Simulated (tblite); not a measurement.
# C2H13NO2Si3: geometry relaxation

The run: geometry relaxation of C2H13NO2Si3, SMILES CN(C)[SiH2]O[SiH2]O[SiH3]. Method and program: GFN2-xTB geometry optimisation, gas phase (tblite 0.8.0).

It belongs to a series of runs on one base structure; here: H on Si replaced by NMe2.

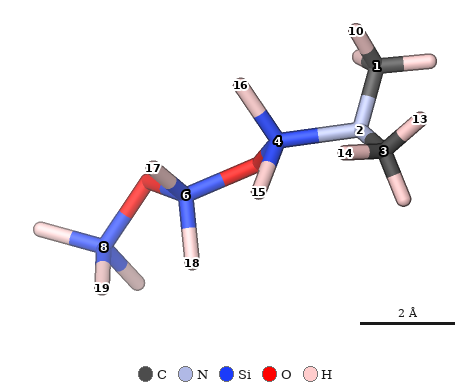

Figure 1. The structure as given in the input (stick view, seen at a tilt; atoms are numbered from 1 in the order of the input). Bond lengths as drawn: C–H 1.11 to 1.13 Å, C–N 1.42 to 1.46 Å, H–Si 1.47 to 1.48 Å, N–Si 1.78 Å and O–Si 1.71 to 1.73 Å.

The input:
```
{"job": {"kind": "relax", "xc": "GFN2-xTB", "basis": "xTB"}, "charge": 0, "multiplicity": 1}
C     -2.924000    -1.186200     0.802500
N     -2.306300    -0.264900    -0.140100
C     -3.153800     0.780600    -0.581400
Si    -0.724300     0.285500     0.453700
O      0.552900    -0.769500    -0.041100
Si     1.976500     0.168400     0.151300
O      3.227500    -0.928500     0.558900
Si     4.639800    -0.367900    -0.265000
H     -2.199800    -2.018900     0.982900
H     -3.145200    -0.719700     1.783400
H     -3.830400    -1.679600     0.351500
H     -3.094800     0.944800    -1.687300
H     -4.229800     0.643100    -0.294500
H     -2.813300     1.719200    -0.102600
H     -0.423100     1.598300    -0.149100
H     -0.651600     0.431700     1.921000
H      1.773300     1.214300     1.174100
H      2.266300     0.826800    -1.131100
H      4.415200     0.986500    -0.813000
H      5.815200    -0.416100     0.628300
H      4.820800    -1.231100    -1.448200
```

The first line tells a small driver script what to run in tblite; the rest is the geometry in Å.

Machine: 1 CPU thread, shared host.

Launch command:
```bash
OMP_NUM_THREADS=1 python <driver script> task.json out
```

The program's output:
```
step      E/eV     max force
  0    -743.77321    3.272
  1    -744.27831    2.144
  2    -744.52336    1.166
  3    -744.60100    0.926
  4    -744.70256    0.687
  5    -744.73149    0.656
  6    -744.88017    0.589
  7    -744.90157    0.428
  8    -744.95387    0.432
  9    -744.97698    0.509
 10    -745.00678    0.428
 11    -745.02825    0.282
 12    -745.05108    0.332
 13    -745.07620    0.420
 14    -745.10757    0.445
 15    -745.13492    0.378
 16    -745.15787    0.372
 17    -745.18123    0.334
 18    -745.20276    0.354
 19    -745.22186    0.337
 20    -745.23839    0.271
 21    -745.25097    0.221
 22    -745.26003    0.228
 23    -745.26859    0.212
 24    -745.27701    0.216
 25    -745.28453    0.210
 26    -745.29115    0.277
 27    -745.29828    0.252
 28    -745.30936    0.235
 29    -745.31692    0.247
 30    -745.32705    0.216
 31    -745.33552    0.207
 32    -745.34444    0.184
 33    -745.35552    0.221
 34    -745.37021    0.246
 35    -745.38502    0.250
 36    -745.39632    0.181
 37    -745.40414    0.158
 38    -745.41170    0.216
 39    -745.42141    0.279
 40    -745.43332    0.282
 41    -745.44658    0.314
 42    -745.46233    0.247
 43    -745.47451    0.210
 44    -745.48761    0.207
 45    -745.49840    0.170
 46    -745.50585    0.161
 47    -745.50875    0.387
 48    -745.51548    0.212
 49    -745.52072    0.134
 50    -745.53198    0.158
 51    -745.53737    0.182
 52    -745.54286    0.188
 53    -745.54879    0.139
 54    -745.55322    0.158
 55    -745.55873    0.230
 56    -745.56486    0.221
 57    -745.57079    0.147
 58    -745.57442    0.138
 59    -745.57846    0.126
 60    -745.58248    0.140
 61    -745.58616    0.139
 62    -745.58894    0.171
 63    -745.59183    0.180
 64    -745.59565    0.121
 65    -745.60232    0.142
 66    -745.60783    0.174
 67    -745.61432    0.195
 68    -745.62162    0.219
 69    -745.62727    0.323
 70    -745.63732    0.170
 71    -745.64388    0.167
 72    -745.64791    0.164
 73    -745.65284    0.137
 74    -745.65700    0.133
 75    -745.66089    0.139
 76    -745.66391    0.136
 77    -745.66657    0.109
 78    -745.66908    0.113
 79    -745.67183    0.116
 80    -745.67493    0.161
 81    -745.67860    0.111
 82    -745.68235    0.147
 83    -745.68593    0.119
 84    -745.68856    0.096
 85    -745.69135    0.105
 86    -745.69407    0.116
 87    -745.69729    0.121
 88    -745.70017    0.108
 89    -745.70270    0.119
 90    -745.70469    0.176
 91    -745.70706    0.180
 92    -745.71001    0.164
 93    -745.71284    0.129
 94    -745.71456    0.099
 95    -745.71526    0.123
 96    -745.71614    0.058
 97    -745.71671    0.048
 98    -745.71770    0.061
 99    -745.71894    0.068
100    -745.71999    0.059
101    -745.72066    0.060
102    -745.72112    0.055
103    -745.72160    0.047
104    -745.72224    0.061
105    -745.72309    0.062
106    -745.72413    0.075
107    -745.72520    0.080
108    -745.72621    0.069
109    -745.72723    0.077
110    -745.72853    0.104
111    -745.73011    0.103
112    -745.73205    0.107
113    -745.73424    0.108
114    -745.73660    0.108
115    -745.73901    0.118
116    -745.74165    0.130
117    -745.74369    0.138
118    -745.74721    0.100
119    -745.75136    0.127
120    -745.75518    0.182
121    -745.75945    0.154
122    -745.76316    0.218
123    -745.76656    0.210
124    -745.77133    0.138
125    -745.77662    0.136
126    -745.78002    0.178
127    -745.78335    0.137
128    -745.78694    0.133
129    -745.78983    0.101
130    -745.79185    0.134
131    -745.79334    0.081
132    -745.79518    0.104
133    -745.79668    0.080
134    -745.79801    0.081
135    -745.79896    0.066
136    -745.80012    0.060
137    -745.80111    0.070
138    -745.80184    0.050
139    -745.80248    0.058
140    -745.80329    0.064
141    -745.80472    0.088
142    -745.80661    0.108
143    -745.80891    0.112
144    -745.81102    0.079
145    -745.81255    0.071
146    -745.81342    0.108
147    -745.81432    0.081
148    -745.81529    0.051
149    -745.81637    0.059
150    -745.81739    0.063
151    -745.81843    0.054
152    -745.81924    0.071
153    -745.82008    0.075
154    -745.82119    0.102
155    -745.82285    0.129
156    -745.82484    0.107
157    -745.82678    0.104
158    -745.82834    0.099
159    -745.82972    0.101
160    -745.83119    0.121
161    -745.83295    0.088
162    -745.83455    0.078
163    -745.83561    0.084
164    -745.83658    0.128
165    -745.83802    0.137
166    -745.83985    0.120
167    -745.84146    0.079
168    -745.84223    0.071
169    -745.84272    0.052
170    -745.84316    0.046
171    -745.84366    0.044
172    -745.84408    0.071
173    -745.84444    0.045
174    -745.84481    0.042
175    -745.84504    0.041
176    -745.84532    0.040
177    -745.84551    0.032
178    -745.84571    0.028
179    -745.84589    0.029
180    -745.84606    0.028
181    -745.84619    0.026
182    -745.84632    0.027
183    -745.84650    0.038
184    -745.84681    0.053
185    -745.84733    0.068
186    -745.84802    0.075
187    -745.84876    0.062
188    -745.84943    0.049
189    -745.85008    0.066
190    -745.85087    0.070
191    -745.85182    0.071
192    -745.85260    0.069
193    -745.85342    0.062
194    -745.85400    0.060
195    -745.85474    0.058
196    -745.85537    0.054
197    -745.85658    0.067
198    -745.85722    0.061
199    -745.85785    0.050
200    -745.85827    0.046
201    -745.85865    0.043
202    -745.85892    0.038
203    -745.85914    0.030
204    -745.85934    0.033
205    -745.85950    0.024
206    -745.85960    0.018
207    -745.85967    0.015
208    -745.85974    0.016
209    -745.85982    0.021
210    -745.85991    0.022
211    -745.86003    0.027
212    -745.86016    0.025
213    -745.86029    0.025
214    -745.86041    0.019
215    -745.86053    0.028
216    -745.86067    0.029
217    -745.86086    0.033
218    -745.86110    0.036
219    -745.86136    0.034
220    -745.86160    0.033
221    -745.86179    0.037
222    -745.86199    0.039
223    -745.86220    0.029
224    -745.86240    0.028
225    -745.86254    0.029
226    -745.86269    0.029
227    -745.86283    0.026
228    -745.86295    0.017
229    -745.86301    0.017
230    -745.86305    0.015
231    -745.86310    0.019
232    -745.86317    0.022
233    -745.86324    0.021
234    -745.86331    0.021
235    -745.86338    0.016
236    -745.86344    0.013
237    -745.86350    0.014
238    -745.86354    0.012
239    -745.86357    0.011
240    -745.86360    0.012
241    -745.86363    0.009
```

Trajectory as extended XYZ (Å, eV, eV/Å), 5 of the 242 frames kept, from step=0 to step=241:
```
21
Properties=species:S:1:pos:R:3:forces:R:3 step=0 energy=-743.77321
C    -2.9240   -1.1862    0.8025    0.0950  -1.1900  -0.2670
N    -2.3063   -0.2649   -0.1401    1.6620  -0.7460   1.1490
C    -3.1538    0.7806   -0.5814   -1.0100   1.6420  -0.3010
Si   -0.7243    0.2855    0.4537    0.3540  -1.3390  -1.1870
O     0.5529   -0.7695   -0.0411    0.2860   2.9620   1.2080
Si    1.9765    0.1684    0.1513   -0.6170  -2.5540   0.2330
O     3.2275   -0.9285    0.5589    0.0180   2.7580  -1.7600
Si    4.6398   -0.3679   -0.2650   -0.4220  -0.8730   0.4070
H    -2.1998   -2.0189    0.9829   -0.4650   0.6320  -0.0480
H    -3.1452   -0.7197    1.7834   -0.2200  -0.2150  -0.5060
H    -3.8304   -1.6796    0.3515    0.6380   0.7210   0.4560
H    -3.0948    0.9448   -1.6873   -0.0590  -0.3400   0.7620
H    -4.2298    0.6431   -0.2945    0.9350  -0.1270  -0.2970
H    -2.8133    1.7192   -0.1026   -0.5910  -0.0240  -0.3630
H    -0.4231    1.5983   -0.1491   -0.2890  -0.2940   0.0560
H    -0.6516    0.4317    1.9210   -0.0450  -0.1120  -0.2630
H     1.7733    1.2143    1.1741    0.4690  -0.4820  -0.1320
H     2.2663    0.8268   -1.1311   -0.4940  -0.2050   0.2310
H     4.4152    0.9865   -0.8130    0.3970  -0.2340   0.3390
H     5.8152   -0.4161    0.6283   -0.5560  -0.0170  -0.0570
H     4.8208   -1.2311   -1.4482   -0.0850   0.0380   0.3410
21
Properties=species:S:1:pos:R:3:forces:R:3 step=60 energy=-745.58248
C    -2.2521   -1.3415    0.6472   -0.0040  -0.0410   0.0200
N    -2.2135    0.0482    0.2637    0.0340  -0.0230   0.0430
C    -3.3446    0.4820   -0.5241   -0.0140   0.0320   0.0120
Si   -0.9217    1.0352    0.7953   -0.0470   0.0320   0.0860
O     0.4872    0.6564    0.0719   -0.0130  -0.0340  -0.0050
Si    2.0437    1.0310   -0.1121   -0.0220   0.0220   0.0190
O     2.8571   -0.3341   -0.4165    0.1130  -0.0210   0.0270
Si    4.3026   -1.0737   -0.3280   -0.0970   0.0990  -0.0200
H    -1.3777   -1.5814    1.2484   -0.0180   0.0060  -0.0590
H    -3.1461   -1.5455    1.2446   -0.0650  -0.0350   0.0320
H    -2.2658   -2.0008   -0.2230    0.0240  -0.0280  -0.1020
H    -3.1248    0.5010   -1.5969    0.0450  -0.0380   0.0150
H    -4.1871   -0.1962   -0.3692    0.0440   0.0470   0.0510
H    -3.6527    1.4829   -0.2202    0.0490  -0.0120  -0.0380
H    -1.2212    2.4288    0.4852   -0.0210  -0.0380  -0.0270
H    -0.7315    0.7678    2.2275    0.0390   0.0700  -0.0610
H     2.5196    1.5913    1.1500    0.0360   0.0380  -0.0600
H     2.1676    1.8926   -1.2838    0.0090  -0.0370   0.0530
H     5.3364   -0.1089   -0.7169   -0.0470  -0.0520  -0.0040
H     4.5053   -1.5099    1.0495    0.0110  -0.0070   0.0750
H     4.2104   -2.2083   -1.2385   -0.0560   0.0200  -0.0570
21
Properties=species:S:1:pos:R:3:forces:R:3 step=120 energy=-745.75518
C    -1.5413   -1.3618    0.2980    0.0160   0.0110  -0.1040
N    -1.8707    0.0359    0.2055    0.1080   0.1460  -0.0050
C    -3.1046    0.2590   -0.5016    0.0460   0.0730   0.0420
Si   -0.9793    1.2273    1.0608   -0.0400  -0.0130   0.0230
O     0.5860    1.3393    0.6326   -0.0780  -0.0330  -0.0220
Si    2.0386    1.5125   -0.0419   -0.0130   0.0970   0.0130
O     2.7864    0.0827   -0.0574    0.0050  -0.0370  -0.0240
Si    3.4908   -1.3639   -0.2043   -0.0250   0.0040  -0.0110
H    -0.6099   -1.4894    0.8407    0.0300  -0.0210  -0.0240
H    -2.3330   -1.9187    0.8097   -0.0280  -0.0330   0.0560
H    -1.4335   -1.7759   -0.7094    0.0700  -0.1170  -0.0010
H    -3.0698   -0.2046   -1.4927    0.0160   0.0000  -0.0080
H    -3.9502   -0.1711    0.0454   -0.0540  -0.0400   0.0160
H    -3.2761    1.3242   -0.6188   -0.0090   0.0300  -0.0020
H    -1.6074    2.5102    0.7594    0.0340  -0.0180  -0.0040
H    -0.9103    0.8752    2.4818    0.0250   0.0510   0.0090
H     2.8285    2.4077    0.7981   -0.0480  -0.0750   0.0500
H     1.8929    1.9748   -1.4172   -0.0370  -0.0800  -0.0290
H     4.7972   -1.1191   -0.8190   -0.0230  -0.0110   0.0200
H     3.6073   -1.9207    1.1447   -0.0040   0.0200  -0.0270
H     2.6494   -2.2065   -1.0603    0.0100   0.0470   0.0340
21
Properties=species:S:1:pos:R:3:forces:R:3 step=181 energy=-745.84619
C    -1.0030   -1.1819    0.0085    0.0020  -0.0040   0.0050
N    -1.6388    0.1097    0.0953   -0.0040   0.0100  -0.0100
C    -3.0011    0.0849   -0.3716    0.0030  -0.0120   0.0130
Si   -1.0138    1.3622    1.0858   -0.0020  -0.0050   0.0010
O     0.5950    1.4598    0.8993   -0.0060  -0.0080  -0.0020
Si    1.9305    1.5379   -0.0001    0.0100  -0.0060   0.0080
O     2.5552    0.0611   -0.2014    0.0090  -0.0010  -0.0020
Si    3.0049   -1.4880   -0.1114   -0.0030   0.0250  -0.0080
H     0.0123   -1.1171    0.3877    0.0090   0.0110  -0.0100
H    -1.5481   -1.9366    0.5895    0.0010   0.0050   0.0030
H    -0.9679   -1.5154   -1.0335   -0.0110  -0.0020  -0.0110
H    -3.0312   -0.2288   -1.4201   -0.0130   0.0000   0.0140
H    -3.6131   -0.6160    0.2102    0.0050   0.0110   0.0030
H    -3.4369    1.0760   -0.2857   -0.0010  -0.0010  -0.0110
H    -1.6126    2.6053    0.6064   -0.0110  -0.0010  -0.0020
H    -1.1341    1.1692    2.5351   -0.0040   0.0010   0.0040
H     2.8718    2.3113    0.7971   -0.0040  -0.0040  -0.0020
H     1.6307    2.0204   -1.3409    0.0180  -0.0050  -0.0010
H     4.3687   -1.5286   -0.6354    0.0070   0.0060   0.0110
H     2.9414   -1.9127    1.2876   -0.0070  -0.0090  -0.0080
H     2.0811   -2.2557   -0.9480    0.0020  -0.0110   0.0050
21
Properties=species:S:1:pos:R:3:forces:R:3 step=241 energy=-745.86363
C    -0.9953   -1.1087   -0.1950   -0.0010   0.0000  -0.0050
N    -1.6982    0.1352    0.0078    0.0010   0.0000  -0.0040
C    -3.1213   -0.0007   -0.1720    0.0060   0.0040   0.0000
Si   -1.0463    1.4194    0.9413   -0.0070   0.0000  -0.0050
O     0.5542    1.4976    0.7106    0.0000  -0.0020   0.0000
Si    2.0210    1.5301    0.0509    0.0000   0.0000   0.0000
O     2.5883    0.0271   -0.1253   -0.0010  -0.0020  -0.0020
Si    3.0524   -1.5181   -0.0528    0.0020  -0.0050   0.0010
H     0.0722   -0.9437   -0.0886    0.0000  -0.0010   0.0030
H    -1.3081   -1.8751    0.5251   -0.0030  -0.0030  -0.0010
H    -1.1962   -1.4869   -1.2021    0.0020  -0.0010  -0.0040
H    -3.3365   -0.3927   -1.1703    0.0040  -0.0010   0.0010
H    -3.5598   -0.6855    0.5641   -0.0050  -0.0020   0.0050
H    -3.5976    0.9698   -0.0652    0.0010   0.0030   0.0060
H    -1.6463    2.6498    0.4264    0.0060  -0.0020   0.0030
H    -1.1565    1.2924    2.4010    0.0020  -0.0010  -0.0010
H     2.8687    2.2096    1.0199    0.0000   0.0070   0.0000
H     1.9579    2.0819   -1.2947   -0.0040   0.0010  -0.0020
H     4.4927   -1.5143   -0.3030   -0.0020  -0.0010   0.0050
H     2.7304   -2.0413    1.2756   -0.0030   0.0020  -0.0080
H     2.3156   -2.2291   -1.0994    0.0040   0.0030   0.0070
```

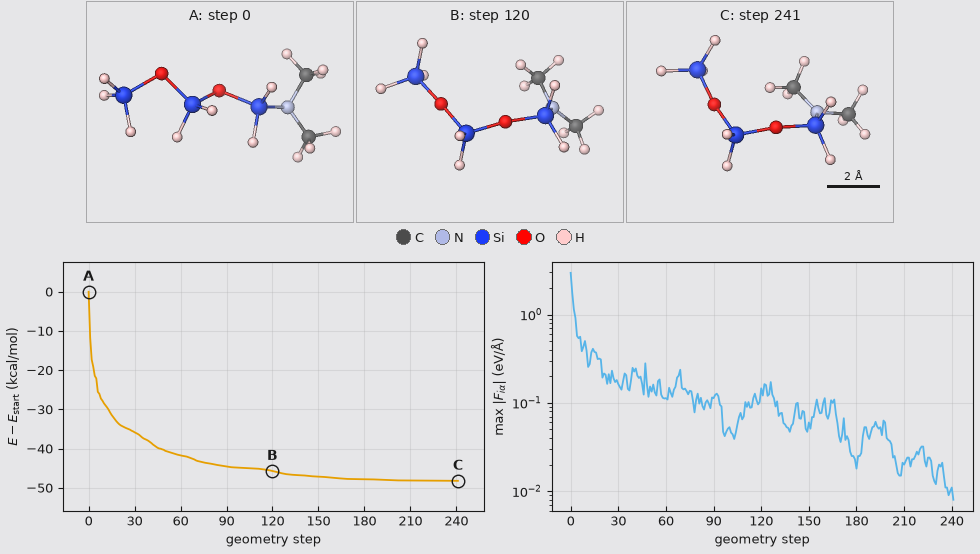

Figure 2. Frames of the relaxation (ball-and-stick view, seen at a tilt) above the curves, on which the letters mark them (steps are counted from 0).

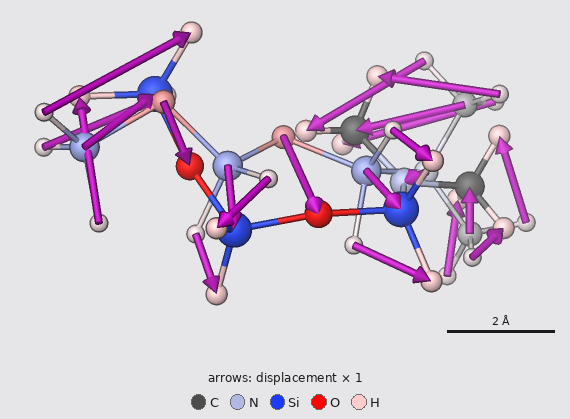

Figure 3. Start (faint) and end (solid) with the displacements as pink arrows, at true length (ball-and-stick view, seen at a tilt). The two geometries are laid on each other by the best rigid fit. After 241 geometry steps the energy has fallen by 48.2 kcal/mol. Largest force component: 3 eV/Å at the start, 0.008 eV/Å at the end. The largest move after the best rigid fit is that of H20, 3.55 Å. By element the largest moves are H 3.55 Å, O 2.38 Å, C 2.12 Å, Si 2.02 Å, N 0.76 Å. Distances before and after: O7–Si8 1.728 → 1.615 Å, O5–Si6 1.716 → 1.609 Å, Si6–O7 1.713 → 1.616 Å, N2–Si4 1.777 → 1.716 Å. Among the angles that change: Si6–O7–Si8 106.0° → 170.3°, Si4–O5–Si6 104.3° → 163.9°, C1–N2–Si4 110.9° → 122.4°. (Atoms are counted from 1 in the order of the input.)

Key numbers:

- outcome: converged
- total energy: −745.8636 eV
- wall time: 4.3 s
- peak memory: 0.18 GiB

Hardware: one thread of Arm Neoverse N1. The machine was shared with other jobs.
